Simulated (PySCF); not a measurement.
# NMR shielding calculation of C$_{3}$H$_{8}$AlF$_{3}$O

- system: C$_{3}$H$_{8}$AlF$_{3}$O
- method: GIAO PBE0/pcSseg-1 NMR shielding, non-relativistic, gas phase (PySCF 2.14.0)

The geometry comes from this level: GFN2-xTB, MD frame at 625 fs, 300 K. It belongs to a series of runs on one base structure; here: MD frame at 625 fs, 300 K. Figures and captions count atoms from 1; the log counts them from 0 in places.

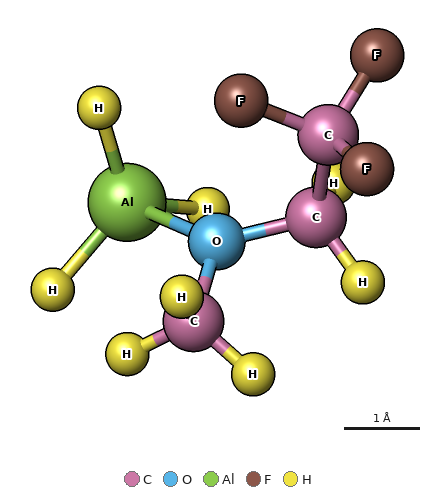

Fig. 1: The structure (ball-and-stick view, seen at a tilt). Sticks mark near contacts.

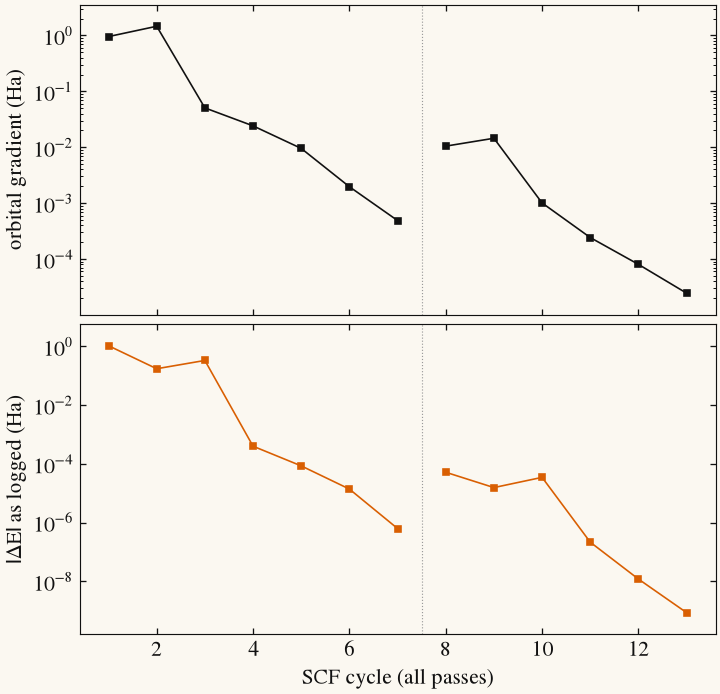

Fig. 2: Convergence of the self-consistent field: orbital gradient and size of the energy change against the SCF cycle. The dotted line marks the change from a coarse to the final integration grid. The first 7 cycles use a coarse grid, the final grid takes over at cycle 8, and the field converges after 13 cycles in all.

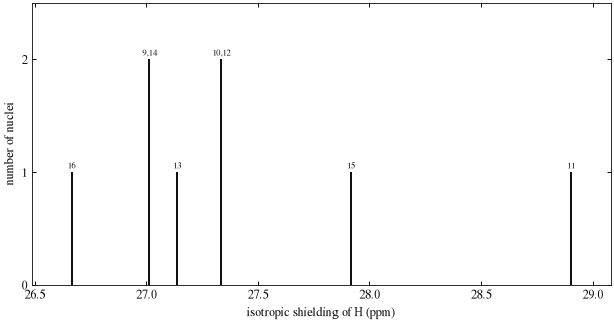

Fig. 3: Isotropic shieldings of the hydrogen nuclei in this fixed geometry, labelled by atom number; shielding grows to the right, so chemical shift grows to the left. The least shielded is H16 (26.7 ppm), the most shielded H11 (28.9 ppm).

The input that produced these results follows, with the program's output.

### The input
```
{"job": {"kind": "nmr", "xc": "PBE0", "basis": "pcSseg-1", "pop": false}, "charge": 0, "multiplicity": 1}
C     -0.353200     1.422000     0.431200
O     -0.322800     0.039200     0.522500
Al     1.065000    -0.889300     1.646500
C     -0.993900    -0.562300    -0.521200
C     -2.453500    -0.830900    -0.052600
F     -3.359900     0.048700    -0.578600
F     -2.831100    -2.103100    -0.229500
F     -2.618300    -0.588500     1.245900
H      0.510300     1.771600     0.982300
H     -1.294000     1.816200     0.840800
H     -0.345400     1.771700    -0.588800
H      1.965000     0.308000     2.028800
H     -0.058300    -1.287100     2.633700
H      1.678300    -1.818200     0.496600
H     -0.903900     0.002700    -1.449600
H     -0.515000    -1.547200    -0.648400
```

The first line tells a small driver script what to run in PySCF; the rest is the geometry in Å.

Launch command:
```bash
OMP_NUM_THREADS=1 python <driver script> task.json out
```

### Log
```
coarse grid: 14192 points
cycle   1  E = -735.3675943072  dE =  1.044e+00  |g| = 9.547e-01  |ddm| = 3.316e+00
cycle   2  E = -735.1955089845  dE =  1.721e-01  |g| = 1.460e+00  |ddm| = 1.206e+00
cycle   3  E = -735.5250535214  dE = -3.295e-01  |g| = 5.057e-02  |ddm| = 7.249e-01
cycle   4  E = -735.5254505081  dE = -3.970e-04  |g| = 2.414e-02  |ddm| = 4.891e-02
cycle   5  E = -735.5255353918  dE = -8.488e-05  |g| = 9.530e-03  |ddm| = 1.754e-02
cycle   6  E = -735.5255491902  dE = -1.380e-05  |g| = 1.967e-03  |ddm| = 5.757e-03
cycle   7  E = -735.5255498163  dE = -6.261e-07  |g| = 4.885e-04  |ddm| = 1.662e-03
final grid: 134512 points
cycle   8  E = -735.6026204507  dE = -5.156e-05  |g| = 1.047e-02  |ddm| = 2.299e-02
cycle   9  E = -735.6026049404  dE =  1.551e-05  |g| = 1.448e-02  |ddm| = 1.239e-02
cycle  10  E = -735.6026394949  dE = -3.455e-05  |g| = 1.008e-03  |ddm| = 7.251e-03
cycle  11  E = -735.6026397095  dE = -2.147e-07  |g| = 2.425e-04  |ddm| = 1.001e-03
cycle  12  E = -735.6026397215  dE = -1.192e-08  |g| = 8.033e-05  |ddm| = 2.103e-04
cycle  13  E = -735.6026397223  dE = -8.577e-10  |g| = 2.453e-05  |ddm| = 5.317e-05
converged SCF energy = -735.6026397223

GIAO shielding tensors (ppm)
atom      isotropic    diamagn.    paramagn.     s11        s22        s33       span
  0 C      121.367     247.446    -126.079     74.625    101.757    187.719    113.094
  1 O      333.581     402.274     -68.693    309.457    326.097    365.190     55.732
  2 Al     377.700     796.024    -418.324    333.951    374.325    424.824     90.873
  3 C      106.393     247.573    -141.180     81.053     95.269    142.856     61.803
  4 C       51.224     245.247    -194.024     43.813     50.907     58.951     15.138
  5 F      227.225     472.680    -245.455    137.647    204.461    339.568    201.921
  6 F      240.706     469.589    -228.884    164.398    225.950    331.769    167.371
  7 F      243.610     474.828    -231.217    163.493    248.426    318.912    155.419
  8 H       27.004      30.530      -3.526     21.972     25.936     33.105     11.133
  9 H       27.335      29.795      -2.460     23.393     25.428     33.183      9.790
 10 H       28.903      31.581      -2.678     25.719     26.123     34.868      9.149
 11 H       27.339      30.952      -3.613     23.845     26.711     31.460      7.615
 12 H       27.139      30.720      -3.581     22.844     27.601     30.971      8.127
 13 H       27.026      30.372      -3.346     23.797     26.470     30.812      7.015
 14 H       27.917      30.645      -2.728     24.749     27.779     31.224      6.475
 15 H       26.666      30.342      -3.676     22.462     27.289     30.247      7.785
```

### Results in brief

- outcome: converged
- total energy: −735.602640 hartree
- HOMO: −7.72 eV
- LUMO: −0.05 eV
- dipole moment: 4.09 D
- isotropic shielding, C: 51.2 to 121.4 ppm
- isotropic shielding, O: 333.6 ppm
- isotropic shielding, Al: 377.7 ppm
- isotropic shielding, F: 227.2 to 243.6 ppm
- isotropic shielding, H: 26.7 to 28.9 ppm
- hardware: 1 CPU thread, shared host
- wall time: 57 s
- peak memory: 0.83 GiB

Hardware: one thread of Intel Xeon at 2.5 GHz. The machine was shared with other jobs.
